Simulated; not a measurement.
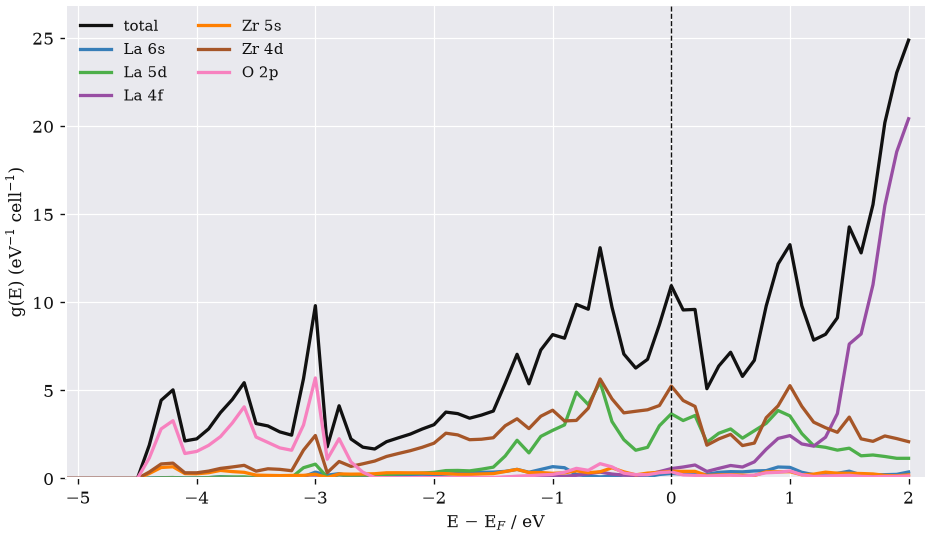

Density of states. Energies are counted from the Fermi level. The partial curves are projected on Löwdin-orthogonalised atomic shells.

The material is La₂Zr₃O, space group P6/mmm (No. 191), 6 atoms in the cell.

Level of theory: DFT PBE, scalar-relativistic, plane waves, PAW, no spin polarisation, 12×12×6 k mesh, 420 eV cutoff, Gaussian smearing of 0.1 eV.

What is the density of states at the Fermi level?

Answer. It is a metal. The density of states at the Fermi level isn't well fixed here: it changes fast, and within 0.3 eV it runs from 5.1 to 11 per eV and cell.

What carries the states at the Fermi level?

Answer. By projected weight, the states within 0.3 eV of the Fermi level are Zr 4d (50 %) and La 5d (35 %).

The structure is an invented one, so it need not be a known or stable phase. The run has no spin polarisation, and a density of states this high at the Fermi level may favour a magnetic state.

Run time: the PBE single point behind this (6 atoms in its input) took 60 s (wall time) on one thread of AMD EPYC 9R45 (Zen 5), with a peak memory of 0.98 GiB. The host was shared with other jobs. The program was a development build.
